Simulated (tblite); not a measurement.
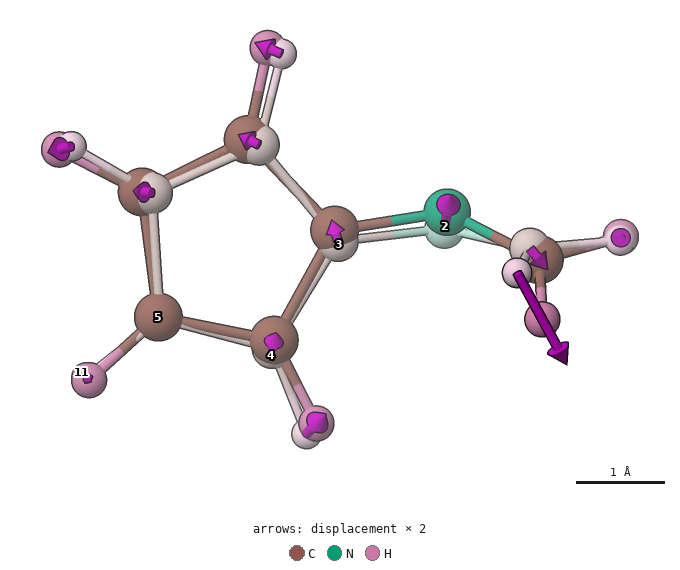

This is a relaxation of C$_{6}$H$_{6}$N (multiplicity 2). The starting structure is drawn faded, the final one solid; purple arrows show the displacements, 2 times their true length. The two geometries are superimposed by the best rigid fit.

A ball-and-stick model, seen face on.

Method: GFN2-xTB geometry optimisation, gas phase in tblite 0.8.0. 

What did the optimiser do to the structure, and how much energy did it gain?

Answer. The energy falls by 0.543 eV in 71 geometry steps. The atom that moves furthest after the best rigid fit is an H atom (0.65 Å). By element the largest moves are H 0.65 Å, N 0.45 Å, C 0.17 Å. Near-neighbour distances that change, for instance: C–N 1.306 → 1.260 Å, C–N 1.354 → 1.320 Å, C–H 1.098 → 1.080 Å, C–C 1.350 → 1.358 Å. Among the angles between lasting bonds that change: C–N–C 112.8° → 134.6°, N–C–C 122.5° → 127.4°, C–C–H 126.5° → 124.3°. Groups turn about C–N by about 40°.

Run time: the GFN2-xTB geometry optimisation behind this (13 atoms in its input) took 0.26 s of wall time on one thread of Arm Neoverse V2, with a peak memory of 0.18 GiB. The host was shared, so the time is rough.
